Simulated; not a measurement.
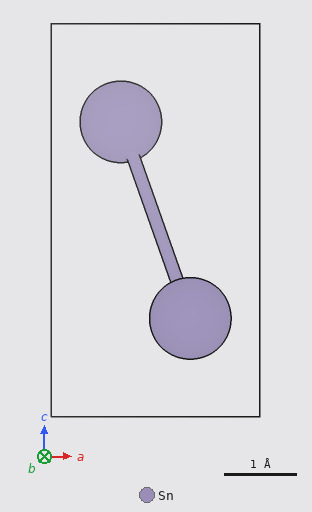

This is the input geometry for a relaxation of solid Sn (built on the hcp type) (coarse preliminary run). The picture is a ball-and-stick view of the cell of the calculation, seen along the b axis.

The calculation used DFT PBE, scalar-relativistic, plane waves, PAW.

The input:
```yaml
crystal:
  lattice:
    - [3.3693956289, 0.0, 0.0]
    - [-1.6846978144, 2.91798221, 0.0]
    - [0.0, 0.0, 5.5033461938]
  atoms:
    - { symbol: Sn, position: [0.3333333333, 0.6666666667, 0.75] }
    - { symbol: Sn, position: [0.6666666667, 0.3333333333, 0.25] }
basis:
  ecutwfc: 600
  ecutrho_ratio: 5
kpoints:
  mp_grid: { grid: [6, 6, 4] }
hamiltonian:
  xc: pbe
scf:
  occupations: { method: gaussian, width: 0.05 }
output:
  forces: true
  stress: true
  eigenvalues: true
relax:
  f_tol: 0.03
  max_steps: 60
  cell: { stress_tol: 0.3 }
```

**Predict the outcome.**

After 1 accepted move (2 points after the start) the energy has fallen by 1.0 meV per atom. All forces vanish by symmetry, so only the cell relaxes. Pressure: 0.66 GPa at the start and −0.02 GPa at the end. The SCF was repeated once at an unchanged geometry on a basis and grid sized afresh for the cell, which shifted the energy by less than 0.05 meV per atom at most. No atom moves by more than 0.005 Å relative to the cell. The drawn cell changes as follows: a = b 3.369 → 3.382 Å (+0.4 %), c 5.503 → 5.548 Å (+0.8 %); the volume changes by +1.6 %. Among the contacts that change: Sn1–Sn2 3.370 → 3.392 Å, Sn1–Sn1 3.369 → 3.382 Å. The space group stays P6_3/mmc (No. 194). The run took about 6 core-seconds on a shared host.

Step by step:

```csv
step,"E − E(0), meV/atom","pressure, GPa","volume, Å³/atom",note
0,0.00,0.66,27.054,
1,-0.98,-0.02,27.483,
2,-0.98,-0.02,27.483,"same geometry, new basis"
```

The structure at the end:

```
CELL_PARAMETERS angstrom
3.38236 0.00000 0.00000
-1.69118 2.92921 0.00000
0.00000 0.00000 5.54775
ATOMIC_POSITIONS crystal
Sn 0.33333 0.66667 0.75000
Sn 0.66667 0.33333 0.25000
```
